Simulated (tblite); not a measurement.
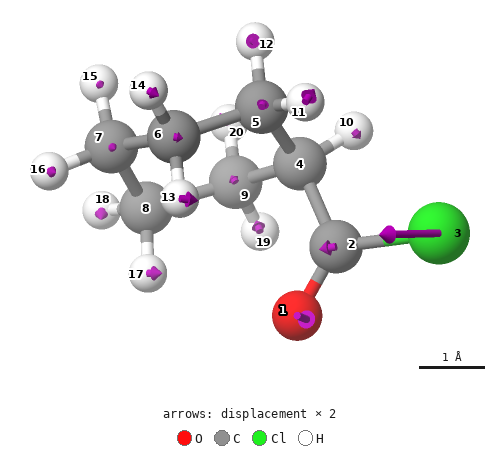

This is a relaxation of C₇H₁₁ClO. The starting structure is drawn; purple arrows show the displacements, magnified 2 times. The two geometries are superimposed by the best rigid fit.

The picture is a ball-and-stick view, seen from a free direction.

Method: GFN2-xTB geometry optimisation, gas phase in tblite. 

Which element moves most?

Answer. Chlorine: up to 0.69 Å, against 0.33 Å for oxygen.

What happened in the run?

Answer. The atom that moves furthest after the best rigid fit is Cl3 (0.69 Å). By element the largest moves are Cl 0.69 Å, O 0.33 Å, H 0.17 Å, C 0.15 Å. Some distances before and after: O1–C2 1.234 → 1.183 Å, C2–C4 1.529 → 1.498 Å, C2–Cl3 1.754 → 1.783 Å, C6–H13 1.108 → 1.092 Å. Bond angles that change, for instance: O1–C2–C4 123.7° → 129.4°, O1–C2–Cl3 123.5° → 118.6°, C9–C4–H10 106.5° → 109.5°. Among other motions, torsion angles change about C2–C4 by about 25°. The energy falls by 5.35 kcal/mol in 74 geometry steps. Cost: 0.6 s on 1 thread of Arm Neoverse V1 (shared host).
